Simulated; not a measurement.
# Run report: HF, geometry relaxation

- system: HF
- method: RKS PBE0-D4/def2-SVP

Figures and captions count atoms from 1; the log counts them from 0 in places.

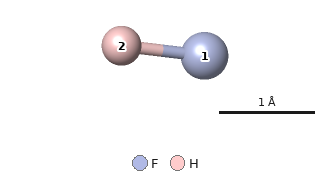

**Figure 1.** The starting structure (ball-and-stick view, seen at a tilt; atoms are numbered from 1 in the order of the input).

Input file
```yaml
crystal:
  periodic: [false, false, false]
  atoms:
    - { symbol: F, position_ang: [0.0, 0.0, 0.038811] }
    - { symbol: H, position_ang: [0.0, 0.0, 0.971189] }
basis:
  gaussian: { orbitals: def2-SVP }
hamiltonian:
  xc: pbe0
  dispersion: d4
output:
  forces: true
relax:
  f_tol: 0.003
  max_steps: 120
```

Machine: 1 thread of Arm Neoverse V2, 112 GiB of memory available, shared host.

Command:
```bash
dft run input.yaml --threads 1 --pin off --max-ram 2560MiB --backend cpu --events-out ev --progress --plain --runs-dir out
```

The program's output
```
The last accepted step is kept in [file] (removed where the run ends without a failure and the disk answers)
Engine: dft, aarch64-unknown-linux-gnu
Functional definition: PBE0
  parameter a = 0.25
  parameter kappa = 0.804
  parameter beta = 0.06672455060314922
  exchange = (1 - a)*pbe_x(kappa = kappa, mu = beta*pi^2/3) + a*exact_x
  correlation = pbe_c(beta = beta)
191 factors; integrals over basis functions are off by at most 3.6e-4 eV
mean field evaluation 1: about -2726.9515 eV, gradient 2.9e1 eV
mean field evaluation 2: about -2726.4392 eV, gradient 3.5e1 eV
mean field evaluation 4: about -2728.1655 eV, gradient 9.9e-2 eV
mean field evaluation 8: about -2728.1647 eV, gradient 5.0e-5 eV
mean field -2728.16473785 eV, -100.2582048995 hartree, gradient 8.7e-5 eV, S^2 0.000000; 0 other end points of the search recorded, 0 dependent functions left out
the calculation of the forces begins
reference -2728.16474563 eV, -100.2582051855 hartree; 5, 5 occupied and 14, 14 virtual orbitals, 191 factors
relax step   1: F+E_penalty+E_count = -2728.16625518 eV  Δ(F+E_penalty+E_count) = +0.000e0 eV  max|allowed force component| = 7.078e-1 eV/Å  Δτ_max = 0.0000 Å  (18 SCF iters, accepted)
these checks for a lower state are left out or cut short: starts, cluster_reference, orbital_swaps, neighbouring_geometries, increment
191 factors; integrals over basis functions are off by at most 3.5e-4 eV
mean field evaluation 16: about -2728.1689 eV, gradient 2.7e-5 eV
mean field -2728.16891877 eV, -100.2583585455 hartree, gradient 2.7e-5 eV, S^2 0.000000; 0 other end points of the search recorded, 0 dependent functions left out
the calculation of the forces begins
reference -2728.16892631 eV, -100.2583588224 hartree; 5, 5 occupied and 14, 14 virtual orbitals, 191 factors
relax step   2: F+E_penalty+E_count = -2728.17043294 eV  Δ(F+E_penalty+E_count) = -4.178e-3 eV  max|allowed force component| = 1.505e-1 eV/Å  Δτ_max = 0.0048 Å  (19 SCF iters, accepted)
these checks for a lower state are left out or cut short: starts, cluster_reference, orbital_swaps, neighbouring_geometries, increment
191 factors; integrals over basis functions are off by at most 3.5e-4 eV
mean field -2728.16910780 eV, -100.2583654920 hartree, gradient 6.7e-5 eV, S^2 0.000000; 0 other end points of the search recorded, 0 dependent functions left out
the calculation of the forces begins
reference -2728.16911526 eV, -100.2583657665 hartree; 5, 5 occupied and 14, 14 virtual orbitals, 191 factors
relax step   3: F+E_penalty+E_count = -2728.17062112 eV  Δ(F+E_penalty+E_count) = -1.882e-4 eV  max|allowed force component| = 4.959e-3 eV/Å  Δτ_max = 0.0013 Å  (15 SCF iters, accepted)
these checks for a lower state are left out or cut short: starts, cluster_reference, orbital_swaps, neighbouring_geometries, increment
191 factors; integrals over basis functions are off by at most 3.5e-4 eV
mean field -2728.16910795 eV, -100.2583654976 hartree, gradient 6.6e-6 eV, S^2 0.000000; 0 other end points of the search recorded, 0 dependent functions left out
the calculation of the forces begins
reference -2728.16911542 eV, -100.2583657722 hartree; 5, 5 occupied and 14, 14 virtual orbitals, 191 factors
relax step   4: F+E_penalty+E_count = -2728.17062130 eV  Δ(F+E_penalty+E_count) = -1.847e-7 eV  max|allowed force component| = 1.399e-3 eV/Å  Δτ_max = 0.0001 Å  (15 SCF iters, accepted)
191 factors; integrals over basis functions are off by at most 3.5e-4 eV
mean field evaluation 32: about -2728.1698 eV, gradient 9.3e-2 eV
```

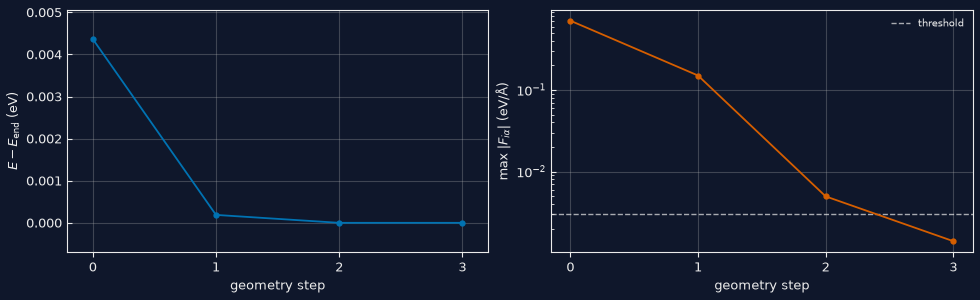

**Figure 2.** Progress of the relaxation, step by step (the first geometry is step 0 here and step 1 in the log). The energy falls by 0.004 eV in 3 geometry steps. The largest force component goes from 0.71 to 0.0014 eV/Å. The largest moves after the best rigid fit, 0.006 Å, are those of F1 and H2. By element the largest moves are H 0.006 Å, F 0.006 Å. Among the contacts that change: F1–H2 0.932 → 0.920 Å. (Atoms are counted from 1 in the order of the input.)

```
mean field -2728.16910795 eV, -100.2583654976 hartree, gradient 6.6e-6 eV, S^2 0.000000; 1 other end points of the search recorded, 0 dependent functions left out
the calculation of the forces begins
reference -2728.16911542 eV, -100.2583657722 hartree; 5, 5 occupied and 14, 14 virtual orbitals, 191 factors
Total energy: -2728.17062877 eV, -100.2584213870 hartree
Atom 0 at     0.000000     0.000000     0.044877 Å, force    -0.000000     0.000000     0.001399 eV/Å
Atom 1 at    -0.000000    -0.000000     0.965123 Å, force     0.000000    -0.000000    -0.001399 eV/Å
Dipole moment:     0.000000    -0.000000     0.387512 e Å
```

Trajectory as extended XYZ (Å, eV, eV/Å), 4 frames, from step=1 to step=4
```
2
Properties=species:S:1:pos:R:3:forces:R:3 step=1 energy=-2728.16626
F     0.0000    0.0000    0.0388    0.0000   0.0000   0.7078
H     0.0000    0.0000    0.9712    0.0000   0.0000  -0.7078
2
Properties=species:S:1:pos:R:3:forces:R:3 step=2 energy=-2728.17043
F     0.0000    0.0000    0.0436    0.0000   0.0000   0.1505
H     0.0000    0.0000    0.9664    0.0000   0.0000  -0.1505
2
Properties=species:S:1:pos:R:3:forces:R:3 step=3 energy=-2728.17062
F     0.0000    0.0000    0.0449    0.0000   0.0000  -0.0050
H     0.0000    0.0000    0.9651    0.0000   0.0000   0.0050
2
Properties=species:S:1:pos:R:3:forces:R:3 step=4 energy=-2728.17062
F     0.0000    0.0000    0.0449    0.0000   0.0000   0.0014
H     0.0000    0.0000    0.9651    0.0000   0.0000  -0.0014
```

Results in brief

| quantity | value |
| --- | --- |
| outcome | converged |
| total energy | −2728.1706 eV |
| mean-field energy | −2728.1691 eV |
| largest force (length of the vector) at the end | 0.001 eV/Å |
| wall time | 0.79 s |
| peak memory | 0.077 GiB |
